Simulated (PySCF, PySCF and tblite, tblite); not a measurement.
**C5H6BrN: a path driven as rotation about a bond, and NMR exchange**

Aim: the barrier and rate of rotation about a bond in C5H6BrN (`C=C/C(Br)=C/N=C`), and what it does to NMR lines.

Computed with tblite 0.8.0 (tight binding) and PySCF 2.14.0 (DFT, with response routines of our own); each step states its level. Atoms count from 0 throughout.

## 1. The molecule as given

13 atoms, charge 0, multiplicity 1; geometry from: force field or distance geometry start.

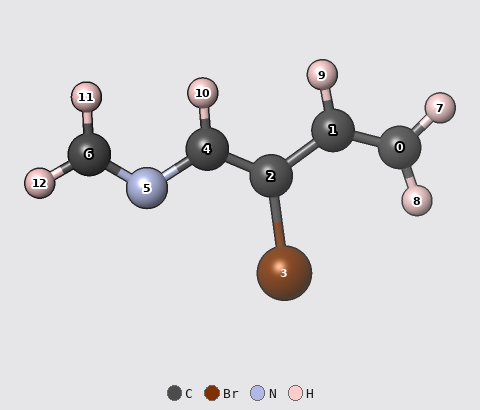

The starting geometry (carbon dark grey, bromine brown, nitrogen light blue, hydrogen pink), atoms numbered.

## 2. GFN2-xTB relaxation, start minimum

What the job is given:

```
{"job": {"xc": "GFN2-xTB", "basis": "xTB", "kind": "relax"}, "charge": 0, "multiplicity": 1}
C     -2.879500    -0.141000    -0.187900
C     -1.601400    -0.424300     0.014000
C     -0.425700     0.425800    -0.190100
Br    -0.698500     2.183700    -0.857800
C      0.803500    -0.034000     0.082700
N      1.952100     0.695400    -0.098200
C      3.062800     0.109200     0.205000
H     -3.650200    -0.872800     0.023300
H     -3.223700     0.817400    -0.561800
H     -1.384000    -1.428000     0.408300
H      0.901700    -1.051000     0.451100
H      3.130300    -0.930800     0.591800
H      4.008100     0.650900     0.098900
```

Started as:

```bash
$ OMP_NUM_THREADS=1 python ens_run.py task.json out
```

One launch serves the whole session.

Log:

```text
step      E/eV     max force
  0    -562.76692    1.846
  1    -562.80393    1.350
  2    -562.82297    0.216
  3    -562.82709    0.175
  4    -562.83147    0.282
  5    -562.83580    0.193
  6    -562.83977    0.187
  7    -562.84217    0.138
  8    -562.84435    0.148
  9    -562.84694    0.185
 10    -562.84959    0.143
 11    -562.85174    0.151
 12    -562.85374    0.174
 13    -562.85641    0.169
 14    -562.86003    0.162
 15    -562.86335    0.177
 16    -562.86572    0.162
 17    -562.86802    0.129
 18    -562.87055    0.153
 19    -562.87331    0.163
 20    -562.87588    0.127
 21    -562.87763    0.094
 22    -562.87858    0.070
 23    -562.87907    0.054
 24    -562.87937    0.041
 25    -562.87955    0.031
 26    -562.87965    0.025
 27    -562.87972    0.024
 28    -562.87977    0.017
 29    -562.87981    0.015
 30    -562.87984    0.015
 31    -562.87986    0.017
 32    -562.87989    0.015
 33    -562.87991    0.013
 34    -562.87993    0.008
 35    -562.87994    0.007
 36    -562.87995    0.006
 37    -562.87995    0.006
 38    -562.87995    0.004
 39    -562.87995    0.004
 40    -562.87995    0.003
```

Wall time 0.78 s (1 thread of Intel Xeon at 2.50GHz, shared host).

Relaxing gained 0.113 eV and moved the atoms by 0.15 Å on average (rms).

## 3. Relaxed scan, rotation

What the job is given:

```
{"job": {"xc": "GFN2-xTB", "basis": "xTB", "coordinate": [["t", [11, 6, 5, 4], 0.5], ["t", [12, 6, 5, 4], 0.5]], "kind": "drive"}, "charge": 0, "multiplicity": 1}
C     -2.880293    -0.073625    -0.210411
C     -1.640785    -0.483870     0.040073
C     -0.440236     0.293049    -0.144574
Br    -0.600990     2.063079    -0.802598
C      0.797840    -0.166192     0.124258
N      1.896922     0.618043    -0.071578
C      3.057772     0.188520     0.180248
H     -3.725827    -0.717624    -0.045085
H     -3.088589     0.914060    -0.586639
H     -1.462977    -1.483157     0.418156
H      0.917951    -1.184498     0.505115
H      3.270970    -0.814938     0.563839
H      3.893854     0.847637     0.008510
```

Log:

```text
point  coordinate     E/eV
  0    -75.900     -562.82927
  1    -61.400     -562.70407
  2    -46.400     -562.53390
  3    -30.000     -562.48887
  4    -15.000     -562.49645
  5     -0.200     -562.47570
  6     15.000     -562.49652
  7     29.900     -562.49282
  8     46.100     -562.52331
  9     61.400     -562.70432
 10     75.800     -562.82987
 11     90.000     -562.87711
```

Run time: 14 s. Hardware: 1 thread of Intel Xeon at 2.50GHz, shared host.

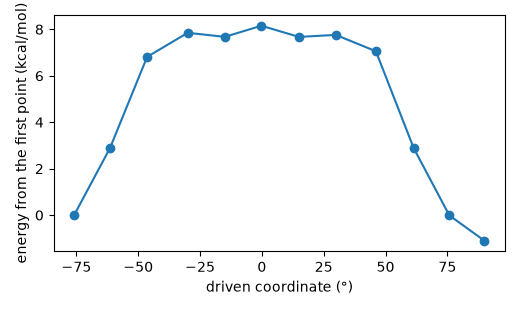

Energy along the scan.

## 4. Nudged elastic band, leg 1

Changed since step 3:

```diff
@@ -1,2 +1,2 @@
-{"job": {"xc": "GFN2-xTB", "basis": "xTB", "coordinate": [["t", [11, 6, 5, 4], 0.5], ["t", [12, 6, 5, 4], 0.5]], "kind": "drive"}, "charge": 0, "multiplicity": 1}
+{"job": {"xc": "GFN2-xTB", "basis": "xTB", "kind": "neb"}, "charge": 0, "multiplicity": 1}
 C     -2.880293    -0.073625    -0.210411
```

Log:

```text
image   E - E0 / eV
  0       0.0000
  1       0.0301
  2       0.0805
  3       0.1278
  4       0.3851
  5       0.0750
  6      -0.0097
```

Run time: 11 s. Hardware: 1 thread of Intel Xeon at 2.50GHz, shared host; peak memory 0.2 GiB.

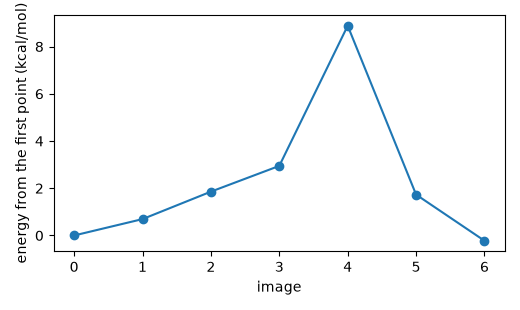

Energy along the band.

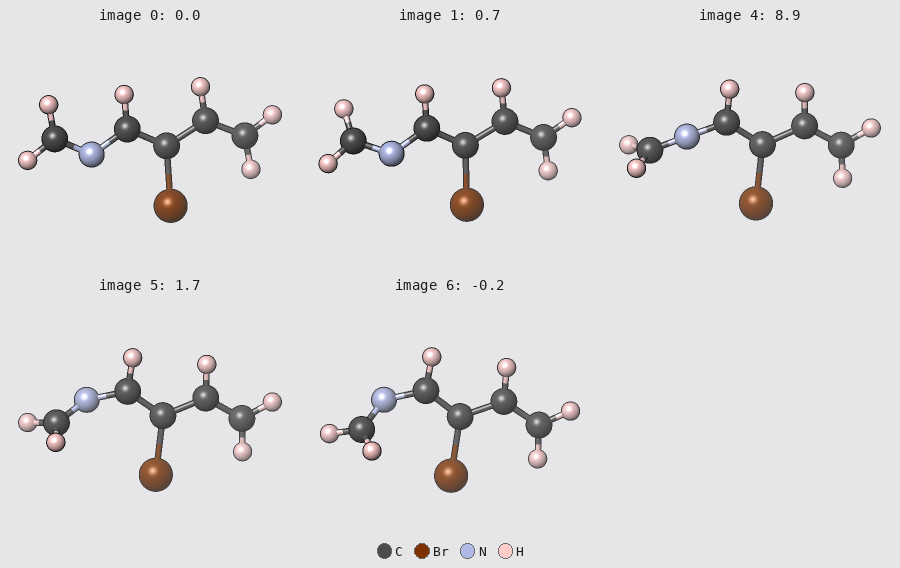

Images along the band, with energies in kcal/mol.

## 5. Saddle search, leg 1

What the job is given:

```
{"job": {"xc": "GFN2-xTB", "basis": "xTB", "kind": "saddle"}, "charge": 0, "multiplicity": 1}
C     -2.876010     0.028120    -0.273536
C     -1.716081    -0.445564     0.173450
C     -0.412165     0.099542    -0.072197
Br    -0.249629     1.671163    -1.165660
C      0.724593    -0.465458     0.397555
N      1.951436    -0.046392     0.214268
C      3.100154     0.343194     0.004441
H     -3.802009    -0.467317    -0.043547
H     -2.939867     0.914893    -0.880397
H     -1.700649    -1.332328     0.796528
H      0.649940    -1.348896     1.021929
H      3.724608    -0.084835    -0.782510
H      3.545677     1.133878     0.609674
```

Log:

```text
step      E/eV     max force
  0    -562.49482   0.0567
  1    -562.49824   0.0894
  2    -562.49844   0.0197
  3    -562.49652   0.2072
  4    -562.49849   0.0046
  5    -562.49853   0.0135
  6    -562.49853   0.0000
lowest wavenumbers (cm-1): -345.5 64.5 92.5 151.1 191.2 240.1
```

Wall time 7.4 s (1 thread of Intel Xeon at 2.50GHz, shared host); peak memory 0.2 GiB.

Point group Cs; 1 imaginary mode, 346i cm⁻¹, carried by N5, C6, H12, H11. It was not shown to link both ends.

At the saddle the angle C4–N5–C6 (177°) is nearly straight.

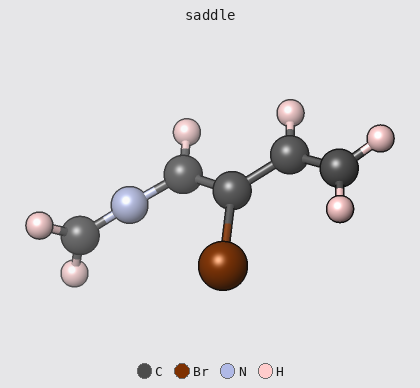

The saddle point.

## 6. Saddle search, leg 1

What the job is given:

```
{"job": {"xc": "GFN2-xTB", "basis": "xTB", "kind": "saddle"}, "charge": 0, "multiplicity": 1}
C     -2.885462     0.042413    -0.278405
C     -1.727805    -0.456739     0.147237
C     -0.424278     0.100882    -0.072738
Br    -0.271036     1.709042    -1.117643
C      0.722905    -0.447001     0.390575
N      1.938604     0.006875     0.202041
C      3.119028     0.315177     0.037311
H     -3.817200    -0.451253    -0.068791
H     -2.942475     0.955246    -0.846159
H     -1.714318    -1.379948     0.714964
H      0.679902    -1.347811     0.992754
H      3.706719    -0.077146    -0.795215
H      3.615415     1.030264     0.694069
```

Log:

```text
step      E/eV     max force
  0    -562.48887   0.2977
  1    -562.49672   0.2059
  2    -562.49699   0.2633
  3    -562.49784   0.2355
  4    -562.49824   0.0677
  5    -562.49850   0.0443
  6    -562.49853   0.0010
lowest wavenumbers (cm-1): -345.4 64.6 92.5 151.2 191.2 240.1
```

Run time: 7.1 s. Hardware: 1 thread of Intel Xeon at 2.50GHz, shared host; peak memory 0.2 GiB.

Point group Cs; 1 imaginary mode, 345i cm⁻¹, carried by N5, C6, H12, H11. It was not shown to link both ends.

At the saddle the angle C4–N5–C6 (177°) is nearly straight.

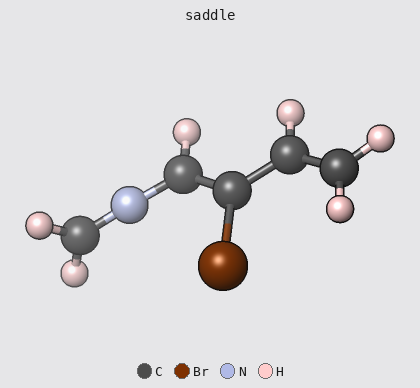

The saddle point.

## 7. Nudged elastic band, leg 2

What the job is given:

```
{"job": {"xc": "GFN2-xTB", "basis": "xTB", "kind": "neb"}, "charge": 0, "multiplicity": 1}
C     -2.721942     0.214022    -0.199973
C     -1.623083    -0.419877     0.197572
C     -0.264880    -0.048826    -0.110527
Br     0.000434     1.456708    -1.266522
C      0.806111    -0.742410     0.329603
N      2.096633    -0.607908    -0.056868
C      2.822663     0.415071    -0.019162
H     -3.698727    -0.126555     0.094036
H     -2.685877     1.088556    -0.827464
H     -1.701950    -1.296497     0.828694
H      0.629700    -1.624753     0.934215
H      3.803293     0.355066    -0.468923
H      2.550988     1.354481     0.463631
```

Log:

```text
image   E - E0 / eV
  0       0.0000
  1       5.8517
  2       0.3472
  3       0.0513
  4       0.0856
  5       0.0466
  6       0.0097
```

Wall time 17 s (1 thread of Intel Xeon at 2.50GHz, shared host); peak memory 0.2 GiB.

The run did not converge, so its numbers are no properties of the molecule.

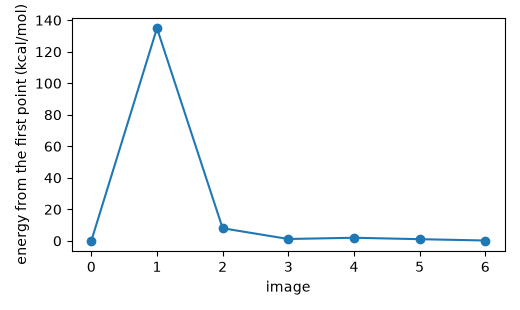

Energy along the band.

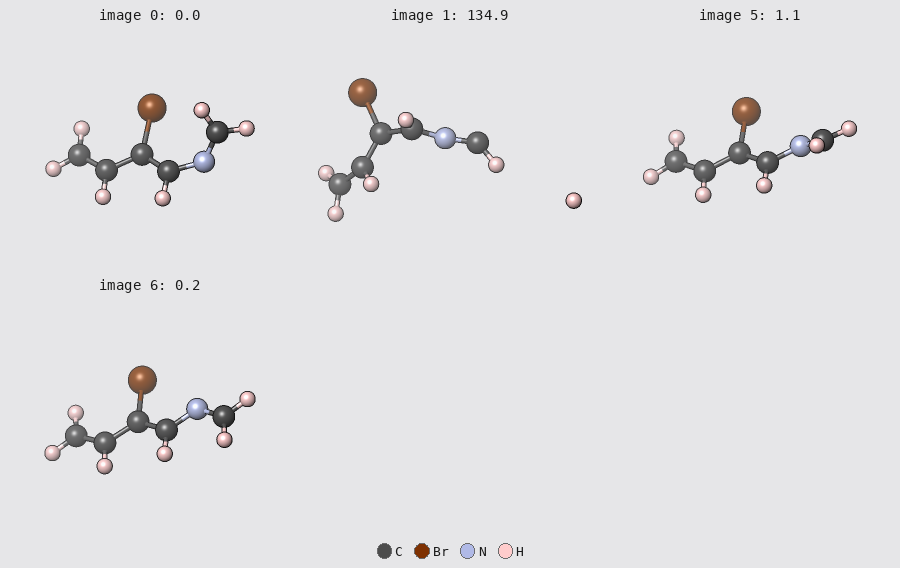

Images along the band, with energies in kcal/mol.

## 8. Saddle search, leg 2

What the job is given:

```
{"job": {"xc": "GFN2-xTB", "basis": "xTB", "kind": "saddle"}, "charge": 0, "multiplicity": 1}
C     -2.885321     0.050607    -0.251354
C     -1.724694    -0.453270     0.161916
C     -0.420626     0.069938    -0.121722
Br    -0.278641     1.664109    -1.183398
C      0.729488    -0.470843     0.349768
N      1.935604     0.004242     0.171922
C      3.119612     0.323786     0.046459
H     -3.817245    -0.433995    -0.021271
H     -2.939765     0.949431    -0.841960
H     -1.710516    -1.362299     0.752030
H      0.678215    -1.359114     0.971490
H      3.651079     0.212152    -0.898025
H      3.662809     0.805256     0.864145
```

Log:

```text
step      E/eV     max force
  0    -562.47570   0.3431
  1    -562.49144   0.2464
  2    -562.49676   0.2033
  3    -562.49783   0.0832
  4    -562.49372   0.5548
  5    -562.49813   0.0158
  6    -562.49846   0.0406
  7    -562.49835   0.0153
  8    -562.49850   0.0182
  9    -562.49853   0.0070
 10    -562.49853   0.0030
lowest wavenumbers (cm-1): -345.4 65.5 92.5 152.1 191.2 240.1
```

Run time: 7 s. Hardware: 1 thread of Intel Xeon at 2.50GHz, shared host; peak memory 0.2 GiB.

Point group Cs; 1 imaginary mode, 345i cm⁻¹, carried by N5, C6, H11, H12. It was not shown to link both ends.

At the saddle the angle C4–N5–C6 (177°) is nearly straight.

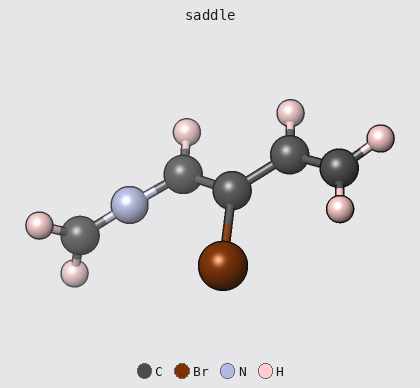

The saddle point.

[end of part 1 of 2]
